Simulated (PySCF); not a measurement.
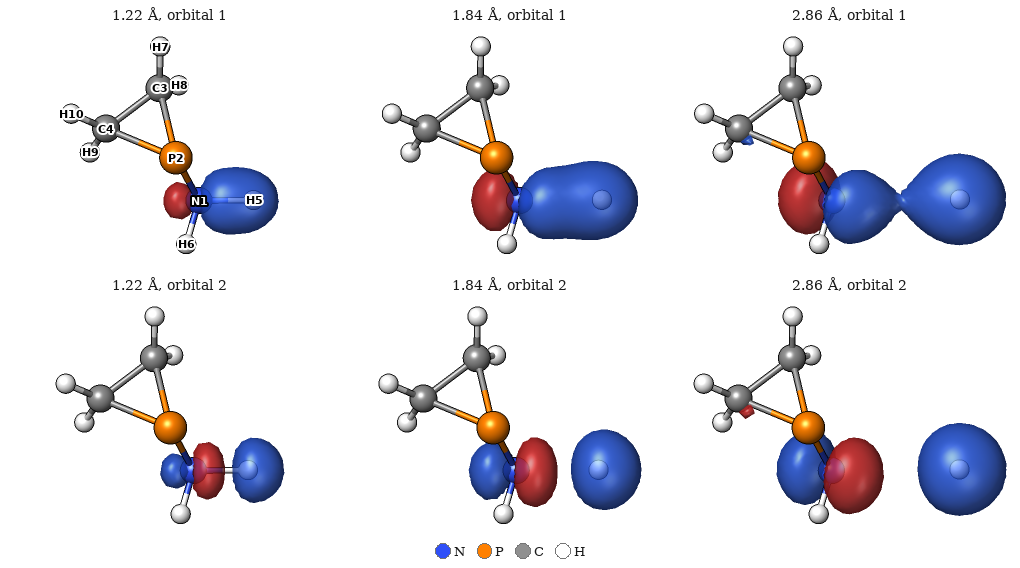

Figure 1: C₂H₆NP, SMILES `NP1CC1`. Rigid stretch of the N1–H5 bond. The two CASSCF(2,2) natural orbitals nearest half filling (orbital 1 the more occupied).

Computed with PySCF, def2-SVP basis, geometry: GFN2-xTB. No frequency check shows the geometry to be a minimum. GFN2-xTB bond lengths at metals and heavier atoms can be off by up to 0.1 Å and shapes distorted, which carries into these values.

Cartesian coordinates (Å):

```
N1      -1.4696    0.0030   -0.5559
P2      -0.2692   -0.0037    0.6912
C3       1.0925   -0.7494   -0.3027
C4       1.0924    0.7526   -0.2950
H5      -2.0679   -0.8147   -0.4844
H6      -2.0680    0.8194   -0.4760
H7       1.8825   -1.2508    0.2393
H8       0.7935   -1.2422   -1.2170
H9       0.7933    1.2547   -1.2042
H10      1.8824    1.2485    0.2521
```

### How do the occupations change along the stretch?

1.22 Å: 1.96 and 0.04; 1.84 Å: 1.75 and 0.25; 2.86 Å: 1.18 and 0.82. At the longest distance computed (2.86 Å) they are 1.18 and 0.82, and the effective number of unpaired electrons is 1.9.

### Where does the UHF solution part from RHF?

Between 1.38 Å (⟨S²⟩ = 0, the two coincide) and 1.58 Å (⟨S²⟩ = 0.34); at 2.86 Å ⟨S²⟩ is 1.01 and UHF lies 4.4 eV below RHF.

### How much energy does the stretch cost?

By CASSCF, 4.1 eV from the lowest point of the scan (1.02 Å) to 2.86 Å; RHF gives 7.9 eV from its own lowest point. The fragments aren't relaxed and dynamic correlation is missing, so this isn't a bond dissociation energy.

Timing: the PySCF run behind this (10 atoms in its input) took 4.9 min on one thread of Arm Neoverse V1. The host was shared with other jobs.
